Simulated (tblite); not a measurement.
## Geometry relaxation, with input and output: C5H9ClSi2 (part 1 of 2)

C5H9ClSi2, computed with GFN2-xTB geometry optimisation, gas phase (tblite 0.8.0).

It belongs to a series of runs on one base structure; here: constitutional isomer.

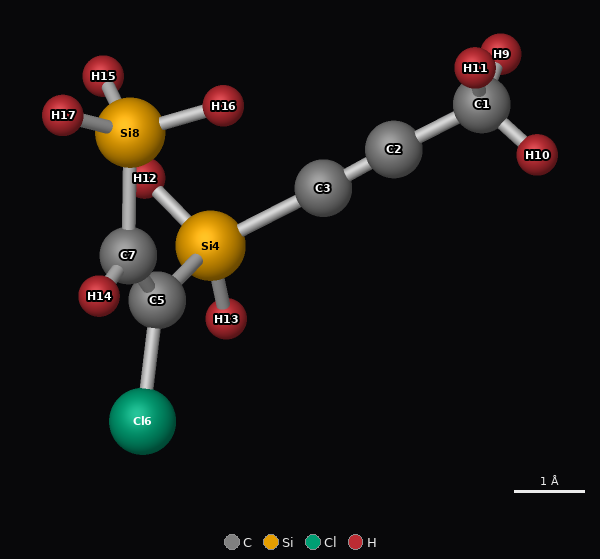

Fig. 1: The starting structure (ball-and-stick view, seen at a tilt; atoms are numbered from 1 in the order of the input). Bond lengths as drawn: C–C 1.20 to 1.47 Å, C–Cl 1.77 Å, C–H 1.09 to 1.10 Å, C–Si 1.83 to 1.90 Å and H–Si 1.48 to 1.49 Å.

Results in brief:

```csv
quantity,value
outcome,converged
total energy,−631.4879 eV
hardware,"1 CPU thread, shared host"
wall time,0.55 s
peak memory,0.18 GiB
```

Input file:
```
{"job": {"kind": "relax", "xc": "GFN2-xTB", "basis": "xTB"}, "charge": 0, "multiplicity": 1}
C      3.151500     1.558900    -0.077900
C      2.144500     0.521500    -0.337500
C      1.341300    -0.343600    -0.527600
Si     0.042700    -1.663100    -0.850000
C     -1.243500    -1.697900     0.552100
Cl    -1.364100    -3.181000     1.501500
C     -2.090500    -0.704100     0.887900
Si    -2.312200     0.976500     0.196900
H      3.674200     1.823900    -0.997700
H      3.880800     1.224500     0.657700
H      2.663100     2.463700     0.312500
H     -0.653700    -1.406700    -2.126900
H      0.697700    -2.996400    -0.942300
H     -2.774200    -0.870900     1.714600
H     -2.241100     0.927500    -1.285300
H     -1.274100     1.884400     0.724000
H     -3.649500     1.494900     0.587800
```

The first line tells a small driver script what to run in tblite; the rest is the geometry in Å.

Launch command:
```bash
OMP_NUM_THREADS=1 python <driver script> task.json out
```

Log:
```
step      E/eV     max force
  0    -631.34419    1.857
  1    -631.32763    4.098
  2    -631.41354    0.902
  3    -631.42258    0.645
  4    -631.43164    0.351
  5    -631.44932    0.359
  6    -631.45788    0.335
  7    -631.46608    0.169
  8    -631.46917    0.125
  9    -631.47134    0.123
 10    -631.47332    0.123
 11    -631.47546    0.135
 12    -631.47717    0.101
 13    -631.47818    0.053
 14    -631.47868    0.050
 15    -631.47903    0.046
 16    -631.47937    0.047
 17    -631.47971    0.046
 18    -631.48002    0.047
 19    -631.48035    0.051
 20    -631.48077    0.057
 21    -631.48129    0.068
 22    -631.48176    0.055
 23    -631.48206    0.042
 24    -631.48227    0.040
 25    -631.48251    0.052
 26    -631.48283    0.057
 27    -631.48312    0.049
 28    -631.48330    0.035
 29    -631.48343    0.039
 30    -631.48356    0.030
 31    -631.48371    0.032
 32    -631.48384    0.029
 33    -631.48394    0.026
 34    -631.48403    0.026
 35    -631.48413    0.025
 36    -631.48423    0.028
 37    -631.48434    0.024
 38    -631.48444    0.028
 39    -631.48453    0.025
 40    -631.48460    0.025
 41    -631.48467    0.023
 42    -631.48474    0.026
 43    -631.48482    0.030
 44    -631.48490    0.022
 45    -631.48497    0.018
 46    -631.48503    0.020
 47    -631.48509    0.024
 48    -631.48515    0.023
 49    -631.48521    0.023
 50    -631.48527    0.019
 51    -631.48533    0.021
 52    -631.48541    0.028
 53    -631.48552    0.035
 54    -631.48565    0.030
 55    -631.48575    0.025
 56    -631.48584    0.029
 57    -631.48594    0.034
 58    -631.48609    0.030
 59    -631.48629    0.033
 60    -631.48651    0.035
 61    -631.48671    0.035
 62    -631.48691    0.039
 63    -631.48715    0.042
 64    -631.48739    0.043
 65    -631.48755    0.029
 66    -631.48763    0.018
 67    -631.48768    0.020
 68    -631.48774    0.023
 69    -631.48781    0.025
 70    -631.48787    0.015
 71    -631.48790    0.010
```

Trajectory as extended XYZ (Å, eV, eV/Å), 28 of the 72 frames kept, from step=0 to step=71:
```
17
Properties=species:S:1:pos:R:3:forces:R:3 step=0 energy=-631.34419
C     3.1515    1.5589   -0.0779   -0.5780  -0.0760  -0.0650
C     2.1445    0.5215   -0.3375    1.3140   1.2570   0.3750
C     1.3413   -0.3436   -0.5276   -1.3360  -1.2260  -0.2510
Si    0.0427   -1.6631   -0.8500    0.5780  -0.0170  -0.1010
C    -1.2435   -1.6979    0.5521   -0.7830   0.8030   0.4470
Cl   -1.3641   -3.1810    1.5015    0.1900   0.1910  -0.2820
C    -2.0905   -0.7041    0.8879    0.5810  -1.5730   0.3040
Si   -2.3122    0.9765    0.1969   -0.0340   1.1880  -0.8730
H     3.6742    1.8239   -0.9977   -0.0630  -0.0920   0.0040
H     3.8808    1.2245    0.6577   -0.0520  -0.1330  -0.0160
H     2.6631    2.4637    0.3125    0.0550  -0.2790  -0.1180
H    -0.6537   -1.4067   -2.1269    0.0410   0.0890   0.1560
H     0.6977   -2.9964   -0.9423   -0.1270   0.3350   0.1350
H    -2.7742   -0.8709    1.7146    0.0550  -0.2730   0.0860
H    -2.2411    0.9275   -1.2853    0.0000   0.0640   0.3200
H    -1.2741    1.8844    0.7240   -0.1400  -0.1020  -0.0680
H    -3.6495    1.4949    0.5878    0.3010  -0.1540  -0.0530
17
Properties=species:S:1:pos:R:3:forces:R:3 step=3 energy=-631.42258
C     3.1420    1.5572   -0.0792   -0.0920  -0.0790  -0.0230
C     2.1500    0.5232   -0.3339    0.0080  -0.0540   0.0490
C     1.3318   -0.3468   -0.5274   -0.1110   0.0270   0.0290
Si    0.0540   -1.6645   -0.8505    0.1020   0.0550   0.0250
C    -1.2463   -1.6925    0.5549   -0.3540   0.5140   0.1610
Cl   -1.3565   -3.1777    1.4927    0.1870   0.0330  -0.1880
C    -2.0925   -0.7151    0.8976    0.3310  -0.3250  -0.1380
Si   -2.3110    0.9980    0.1777    0.0500   0.1000  -0.1290
H     3.6713    1.8206   -0.9971   -0.0830  -0.0840   0.0020
H     3.8770    1.2207    0.6556   -0.1040  -0.0860  -0.0550
H     2.6627    2.4576    0.3099   -0.0650  -0.0790  -0.0320
H    -0.6520   -1.4035   -2.1211    0.0480   0.0810   0.1320
H     0.6944   -2.9869   -0.9373   -0.0100   0.1100   0.1140
H    -2.7734   -0.8817    1.7193   -0.0560  -0.2460   0.1850
H    -2.2408    0.9302   -1.2796    0.0210   0.0670  -0.0600
H    -1.2773    1.8827    0.7221   -0.0150   0.0250  -0.0340
H    -3.6404    1.4904    0.5861    0.1410  -0.0580  -0.0360
17
Properties=species:S:1:pos:R:3:forces:R:3 step=5 energy=-631.44932
C     3.1334    1.5496   -0.0814    0.0110   0.0240   0.0110
C     2.1492    0.5162   -0.3295   -0.0390  -0.0180   0.0090
C     1.3223   -0.3425   -0.5241   -0.0470   0.0300   0.0400
Si    0.0617   -1.6599   -0.8454   -0.2020   0.0720   0.0950
C    -1.2503   -1.6734    0.5559    0.2050  -0.0410  -0.1170
Cl   -1.3378   -3.1751    1.4744    0.1430   0.0370  -0.1380
C    -2.0937   -0.7127    0.9006   -0.2540   0.1370   0.2130
Si   -2.3050    1.0053    0.1649    0.0620  -0.1750   0.1190
H     3.6631    1.8122   -0.9969   -0.0560  -0.0680  -0.0650
H     3.8667    1.2122    0.6501   -0.0170  -0.0890   0.0280
H     2.6562    2.4499    0.3068   -0.0870  -0.0420  -0.0100
H    -0.6474   -1.3953   -2.1083    0.0200   0.0810   0.0410
H     0.6931   -2.9756   -0.9256    0.0660  -0.0450   0.1010
H    -2.7742   -0.9050    1.7321    0.1070  -0.0450  -0.1060
H    -2.2388    0.9369   -1.2850    0.0390   0.0510  -0.1880
H    -1.2788    1.8849    0.7188    0.0600   0.0760  -0.0220
H    -3.6264    1.4843    0.5827   -0.0100   0.0140  -0.0130
17
Properties=species:S:1:pos:R:3:forces:R:3 step=8 energy=-631.46917
C     3.1251    1.5418   -0.0828    0.0330   0.0050   0.0170
C     2.1448    0.5087   -0.3236   -0.0480   0.0440  -0.0130
C     1.3058   -0.3355   -0.5160   -0.0290   0.0000   0.0410
Si    0.0549   -1.6506   -0.8337   -0.0430  -0.0320  -0.0510
C    -1.2457   -1.6500    0.5536    0.0150  -0.0870   0.0570
Cl   -1.3021   -3.1685    1.4401    0.0790  -0.0160  -0.0300
C    -2.1051   -0.7072    0.9152    0.0450  -0.0460  -0.0040
Si   -2.2930    1.0000    0.1579   -0.0030  -0.0240   0.0170
H     3.6484    1.7963   -1.0034   -0.0180  -0.0270  -0.0490
H     3.8540    1.1945    0.6472    0.0380  -0.0140   0.0470
H     2.6401    2.4378    0.3028   -0.0340  -0.0020   0.0090
H    -0.6418   -1.3774   -2.0923   -0.0500   0.0690  -0.0920
H     0.6970   -2.9652   -0.9016    0.0200   0.0010   0.0840
H    -2.7704   -0.9356    1.7419   -0.0430   0.0650  -0.0050
H    -2.2321    0.9493   -1.3044    0.0460   0.0120   0.0420
H    -1.2747    1.8942    0.7119    0.0430   0.0140  -0.0520
H    -3.6122    1.4792    0.5773   -0.0520   0.0380  -0.0180
17
Properties=species:S:1:pos:R:3:forces:R:3 step=11 energy=-631.47546
C     3.1266    1.5401   -0.0810   -0.0600  -0.0420  -0.0120
C     2.1368    0.5127   -0.3235   -0.0130  -0.0140   0.0220
C     1.2975   -0.3338   -0.5082   -0.0300   0.0050   0.0060
Si    0.0464   -1.6505   -0.8388    0.0590   0.0430  -0.0650
C    -1.2416   -1.6550    0.5585   -0.0340   0.0460  -0.0290
Cl   -1.2819   -3.1723    1.4296    0.0360  -0.1120   0.0670
C    -2.1028   -0.7122    0.9194    0.0380  -0.0200  -0.0310
Si   -2.2908    0.9952    0.1608   -0.0150   0.0630   0.0000
H     3.6419    1.7883   -1.0105   -0.0160  -0.0150   0.0600
H     3.8554    1.1891    0.6520   -0.0390   0.0370  -0.0520
H     2.6328    2.4341    0.3029    0.0570  -0.0160  -0.0050
H    -0.6472   -1.3632   -2.1011   -0.0060   0.0170  -0.0090
H     0.7010   -2.9630   -0.8835   -0.0200   0.0440   0.0350
H    -2.7746   -0.9326    1.7423   -0.0210   0.0210   0.0240
H    -2.2234    0.9538   -1.3036    0.0310  -0.0090   0.0720
H    -1.2677    1.8979    0.7021   -0.0120  -0.0380  -0.0480
H    -3.6154    1.4833    0.5728    0.0450  -0.0090  -0.0330
17
Properties=species:S:1:pos:R:3:forces:R:3 step=13 energy=-631.47818
C     3.1233    1.5364   -0.0808   -0.0400  -0.0050  -0.0050
C     2.1311    0.5135   -0.3219   -0.0020  -0.0340   0.0300
C     1.2907   -0.3320   -0.5033   -0.0220   0.0130  -0.0170
Si    0.0452   -1.6479   -0.8454   -0.0280   0.0340   0.0060
C    -1.2401   -1.6566    0.5588   -0.0040  -0.0020  -0.0520
Cl   -1.2676   -3.1810    1.4274    0.0090  -0.0170   0.0360
C    -2.1009   -0.7147    0.9207   -0.0340   0.0170   0.0080
Si   -2.2902    0.9963    0.1620    0.0120  -0.0300   0.0330
H     3.6370    1.7826   -1.0108   -0.0020  -0.0060   0.0360
H     3.8535    1.1881    0.6513   -0.0320   0.0140  -0.0400
H     2.6321    2.4310    0.3026    0.0440   0.0170   0.0040
H    -0.6505   -1.3539   -2.1065    0.0150  -0.0060   0.0130
H     0.7019   -2.9584   -0.8707   -0.0130   0.0270  -0.0050
H    -2.7778   -0.9301    1.7439    0.0440   0.0100  -0.0200
H    -2.2163    0.9559   -1.2986    0.0220  -0.0170   0.0000
H    -1.2643    1.8977    0.6934    0.0110  -0.0120  -0.0110
H    -3.6142    1.4850    0.5680    0.0190  -0.0010  -0.0150
17
Properties=species:S:1:pos:R:3:forces:R:3 step=16 energy=-631.47937
C     3.1188    1.5350   -0.0809    0.0120   0.0150   0.0100
C     2.1289    0.5109   -0.3181   -0.0140   0.0110   0.0120
C     1.2857   -0.3302   -0.5036   -0.0180   0.0120  -0.0100
Si    0.0421   -1.6446   -0.8470   -0.0230  -0.0150   0.0080
C    -1.2420   -1.6577    0.5554   -0.0250  -0.0350   0.0170
Cl   -1.2619   -3.1839    1.4296    0.0000   0.0470  -0.0030
C    -2.1014   -0.7157    0.9204    0.0110  -0.0220  -0.0130
Si   -2.2886    0.9943    0.1642    0.0140  -0.0010  -0.0220
H     3.6352    1.7801   -1.0082   -0.0030  -0.0030  -0.0230
H     3.8502    1.1885    0.6478    0.0120  -0.0180   0.0210
H     2.6358    2.4325    0.3032   -0.0060   0.0270   0.0080
H    -0.6503   -1.3513   -2.1075   -0.0030  -0.0010  -0.0170
H     0.7006   -2.9536   -0.8672   -0.0060   0.0130  -0.0150
H    -2.7752   -0.9289    1.7440    0.0080  -0.0090   0.0270
H    -2.2114    0.9545   -1.2964    0.0180  -0.0200  -0.0040
H    -1.2617    1.8964    0.6895    0.0220  -0.0040   0.0080
H    -3.6118    1.4856    0.5648    0.0020   0.0040  -0.0030
17
Properties=species:S:1:pos:R:3:forces:R:3 step=18 energy=-631.48002
C     3.1167    1.5355   -0.0801    0.0180   0.0010   0.0110
C     2.1261    0.5102   -0.3144   -0.0200   0.0420  -0.0020
C     1.2806   -0.3279   -0.5047   -0.0080   0.0190   0.0030
Si    0.0372   -1.6433   -0.8474    0.0170  -0.0030  -0.0180
C    -1.2449   -1.6618    0.5539   -0.0200   0.0090   0.0140
Cl   -1.2580   -3.1822    1.4314   -0.0070   0.0000   0.0180
C    -2.1017   -0.7178    0.9196    0.0040  -0.0100  -0.0040
Si   -2.2861    0.9921    0.1646    0.0060   0.0280  -0.0300
H     3.6337    1.7781   -1.0082   -0.0170  -0.0070  -0.0170
H     3.8489    1.1873    0.6472    0.0120  -0.0130   0.0260
H     2.6382    2.4360    0.3043   -0.0100  -0.0030  -0.0030
H    -0.6504   -1.3496   -2.1099   -0.0110  -0.0020  -0.0200
H     0.6993   -2.9494   -0.8662    0.0000  -0.0060  -0.0180
H    -2.7722   -0.9282    1.7458   -0.0090  -0.0150   0.0440
H    -2.2063    0.9515   -1.2955    0.0150  -0.0210  -0.0100
H    -1.2577    1.8951    0.6875    0.0110  -0.0150   0.0100
H    -3.6102    1.4864    0.5623    0.0190  -0.0040  -0.0050
17
Properties=species:S:1:pos:R:3:forces:R:3 step=21 energy=-631.48129
C     3.1149    1.5361   -0.0767   -0.0140  -0.0140  -0.0010
C     2.1165    0.5159   -0.3077   -0.0170   0.0290  -0.0130
C     1.2692   -0.3191   -0.5058    0.0000   0.0190   0.0150
Si    0.0300   -1.6401   -0.8511    0.0170   0.0290  -0.0160
C    -1.2518   -1.6677    0.5516    0.0350   0.0480  -0.0230
Cl   -1.2513   -3.1797    1.4381   -0.0130  -0.0410   0.0260
C    -2.1044   -0.7215    0.9197   -0.0360   0.0370   0.0440
Si   -2.2798    0.9905    0.1613    0.0040  -0.0310   0.0170
H     3.6272    1.7723   -1.0104   -0.0150  -0.0100   0.0280
H     3.8476    1.1829    0.6497   -0.0180   0.0150  -0.0120
H     2.6414    2.4414    0.3058    0.0160  -0.0330  -0.0050
H    -0.6525   -1.3465   -2.1175   -0.0080  -0.0080   0.0020
H     0.6971   -2.9427   -0.8673    0.0100  -0.0220  -0.0230
H    -2.7666   -0.9294    1.7557    0.0100   0.0140  -0.0100
H    -2.1933    0.9422   -1.2970    0.0100  -0.0140  -0.0300
H    -1.2479    1.8900    0.6852    0.0000  -0.0220   0.0080
H    -3.6033    1.4876    0.5563    0.0170   0.0040  -0.0080
17
Properties=species:S:1:pos:R:3:forces:R:3 step=24 energy=-631.48227
C     3.1126    1.5356   -0.0742   -0.0140   0.0030  -0.0050
C     2.1078    0.5233   -0.3042   -0.0090  -0.0080  -0.0100
C     1.2607   -0.3109   -0.5055   -0.0180  -0.0050   0.0090
Si    0.0273   -1.6360   -0.8549   -0.0080  -0.0110   0.0090
C    -1.2547   -1.6669    0.5498    0.0250  -0.0020   0.0310
Cl   -1.2493   -3.1795    1.4451   -0.0030   0.0240  -0.0300
C    -2.1074   -0.7220    0.9228    0.0340  -0.0030   0.0070
Si   -2.2746    0.9872    0.1588    0.0010  -0.0140  -0.0070
H     3.6216    1.7677   -1.0095    0.0140   0.0000   0.0040
H     3.8451    1.1809    0.6509   -0.0130  -0.0010  -0.0060
H     2.6452    2.4430    0.3070    0.0000   0.0100   0.0160
H    -0.6548   -1.3461   -2.1227   -0.0070  -0.0060   0.0080
H     0.6960   -2.9398   -0.8726    0.0000   0.0100  -0.0190
H    -2.7623   -0.9294    1.7635   -0.0100   0.0190  -0.0050
H    -2.1830    0.9330   -1.3008    0.0060  -0.0080   0.0070
H    -1.2409    1.8831    0.6854   -0.0010  -0.0200   0.0020
H    -3.5962    1.4888    0.5513    0.0020   0.0130  -0.0110
17
Properties=species:S:1:pos:R:3:forces:R:3 step=26 energy=-631.48283
C     3.1094    1.5354   -0.0735    0.0030   0.0140   0.0000
C     2.1021    0.5266   -0.3039   -0.0010  -0.0110  -0.0010
C     1.2544   -0.3071   -0.5038   -0.0160  -0.0090   0.0010
Si    0.0253   -1.6344   -0.8563   -0.0090  -0.0280   0.0070
C    -1.2524   -1.6655    0.5518   -0.0050  -0.0130   0.0430
Cl   -1.2488   -3.1781    1.4458    0.0070   0.0110  -0.0260
C    -2.1058   -0.7217    0.9263    0.0510  -0.0160  -0.0200
Si   -2.2719    0.9831    0.1575   -0.0030   0.0380  -0.0260
H     3.6201    1.7651   -1.0079    0.0150   0.0100  -0.0190
H     3.8420    1.1802    0.6503   -0.0030  -0.0250   0.0140
H     2.6476    2.4440    0.3093   -0.0200   0.0280   0.0130
H    -0.6570   -1.3466   -2.1244   -0.0100  -0.0030   0.0100
H     0.6957   -2.9378   -0.8777   -0.0030   0.0170  -0.0140
H    -2.7610   -0.9266    1.7662   -0.0160   0.0020   0.0140
H    -2.1770    0.9274   -1.3026    0.0020  -0.0080   0.0200
H    -1.2375    1.8770    0.6857    0.0030  -0.0130   0.0000
H    -3.5922    1.4912    0.5474    0.0050   0.0060  -0.0140
17
Properties=species:S:1:pos:R:3:forces:R:3 step=29 energy=-631.48343
C     3.1055    1.5363   -0.0723    0.0000   0.0020   0.0020
C     2.0939    0.5303   -0.3027    0.0070   0.0010   0.0010
C     1.2443   -0.3019   -0.5017    0.0100   0.0030  -0.0050
Si    0.0208   -1.6337   -0.8577   -0.0010   0.0060   0.0070
C    -1.2497   -1.6660    0.5564   -0.0040   0.0000  -0.0060
Cl   -1.2454   -3.1773    1.4456    0.0080  -0.0370   0.0100
C    -2.1020   -0.7216    0.9301   -0.0100   0.0160   0.0030
Si   -2.2679    0.9808    0.1543    0.0060   0.0110   0.0080
H     3.6182    1.7621   -1.0075   -0.0060   0.0150   0.0060
H     3.8371    1.1762    0.6509   -0.0160  -0.0170   0.0040
H     2.6488    2.4477    0.3130   -0.0080  -0.0020  -0.0100
H    -0.6613   -1.3467   -2.1262   -0.0160  -0.0040   0.0150
H     0.6953   -2.9333   -0.8844    0.0060  -0.0060  -0.0090
H    -2.7593   -0.9231    1.7706    0.0130   0.0010  -0.0100
H    -2.1676    0.9189   -1.3037   -0.0010  -0.0050  -0.0050
H    -1.2312    1.8685    0.6854    0.0160   0.0110   0.0020
H    -3.5864    1.4948    0.5401   -0.0050   0.0050  -0.0130
17
Properties=species:S:1:pos:R:3:forces:R:3 step=32 energy=-631.48384
C     3.1034    1.5375   -0.0715   -0.0090  -0.0100   0.0010
C     2.0909    0.5323   -0.3026   -0.0040   0.0070  -0.0110
C     1.2405   -0.2992   -0.5015    0.0090  -0.0030  -0.0070
Si    0.0188   -1.6334   -0.8567    0.0100   0.0080   0.0020
C    -1.2490   -1.6665    0.5595    0.0050  -0.0120  -0.0140
Cl   -1.2431   -3.1820    1.4461   -0.0050   0.0130  -0.0020
C    -2.0994   -0.7198    0.9319   -0.0080  -0.0110   0.0070
Si   -2.2647    0.9824    0.1531    0.0140  -0.0230   0.0120
H     3.6169    1.7639   -1.0064   -0.0060   0.0060   0.0190
H     3.8317    1.1708    0.6522   -0.0090   0.0120  -0.0030
H     2.6476    2.4499    0.3137    0.0020  -0.0180  -0.0040
H    -0.6668   -1.3480   -2.1237   -0.0160   0.0000   0.0130
H     0.6960   -2.9317   -0.8909    0.0040  -0.0030  -0.0010
H    -2.7569   -0.9208    1.7719    0.0030   0.0060   0.0020
H    -2.1633    0.9132   -1.3046    0.0010   0.0020  -0.0040
H    -1.2254    1.8656    0.6860    0.0110   0.0190  -0.0020
H    -3.5841    1.4978    0.5336   -0.0020   0.0060  -0.0090
17
Properties=species:S:1:pos:R:3:forces:R:3 step=34 energy=-631.48403
C     3.1016    1.5374   -0.0710   -0.0020  -0.0010   0.0010
C     2.0888    0.5338   -0.3033   -0.0070   0.0020  -0.0130
C     1.2391   -0.2981   -0.5019    0.0000  -0.0110  -0.0100
Si    0.0185   -1.6328   -0.8562    0.0040  -0.0120  -0.0080
C    -1.2485   -1.6673    0.5602   -0.0050  -0.0080   0.0000
Cl   -1.2425   -3.1836    1.4463   -0.0070   0.0240  -0.0060
C    -2.0983   -0.7198    0.9332    0.0110  -0.0210  -0.0080
Si   -2.2620    0.9817    0.1533    0.0090   0.0000  -0.0030
H     3.6160    1.7653   -1.0045    0.0050   0.0030   0.0000
H     3.8282    1.1690    0.6527    0.0050   0.0100   0.0080
H     2.6471    2.4498    0.3139   -0.0100  -0.0010   0.0100
H    -0.6708   -1.3487   -2.1214   -0.0140   0.0030   0.0100
H     0.6966   -2.9310   -0.8945    0.0010   0.0050   0.0030
H    -2.7556   -0.9191    1.7729   -0.0080  -0.0030   0.0180
H    -2.1608    0.9103   -1.3052    0.0030   0.0040   0.0130
H    -1.2215    1.8652    0.6861   -0.0030   0.0080  -0.0080
H    -3.5828    1.4998    0.5295    0.0170  -0.0020  -0.0080
```

Hardware: one thread of Arm Neoverse V2. The machine was shared with other jobs.
